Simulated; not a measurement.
System: Ni₃Sn₄, space group P6mm, 7 atoms in the cell.

```yaml
crystal:
  lattice:
    - [5.97379, 0.00000, 0.00000]
    - [-2.98690, 5.17346, 0.00000]
    - [0.00000, 0.00000, 4.56292]
  atoms:
    - { symbol: Ni, position: [0.33333, 0.66667, 0.77728] }
    - { symbol: Ni, position: [0.66667, 0.33333, 0.77728] }
    - { symbol: Ni, position: [0.00000, 0.00000, 0.27627] }
    - { symbol: Sn, position: [0.00000, 0.00000, 0.77628] }
    - { symbol: Sn, position: [0.50000, 0.00000, 0.27718] }
    - { symbol: Sn, position: [0.00000, 0.50000, 0.27718] }
    - { symbol: Sn, position: [0.50000, 0.50000, 0.27718] }
```

Level of theory: DFT PBE, scalar-relativistic, plane waves, PAW, no spin polarisation, 6×6×8 k mesh, 420 eV cutoff, Gaussian smearing of 0.1 eV.

What does the calculation give for the electronic structure? The path is Γ–M–K–Γ–A–L–H–A|L–M|H–K.

A metal: 5 bands cross the Fermi level along this path. Bands cross the Fermi level on every line of the path. At Γ the nearest levels lie 0.60 eV below and 0.43 eV above the Fermi level.

The run has no spin polarisation, so a magnetic state may lie lower. The structure is an invented one, so it need not be a known or stable phase.

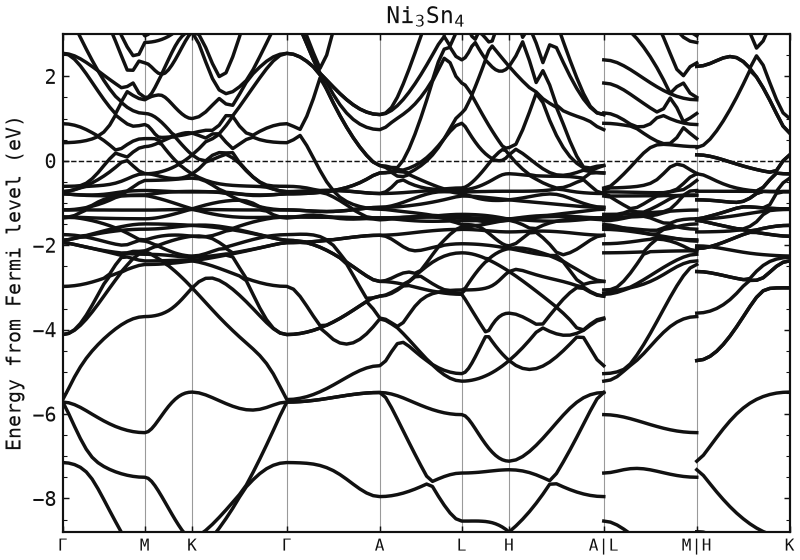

Band structure. Energies are counted from the Fermi level.

Time and hardware: the PBE single point behind this (7 atoms in its input) took 60 s of wall time on 4 threads of Arm Neoverse V1, with a peak memory of 1.1 GiB. The command was `dft run input.yaml --threads 4 --pin off --max-ram 8192MiB --backend cpu --events-out ev --progress --plain --runs-dir out`. The host was shared with other jobs. The program was a development build.
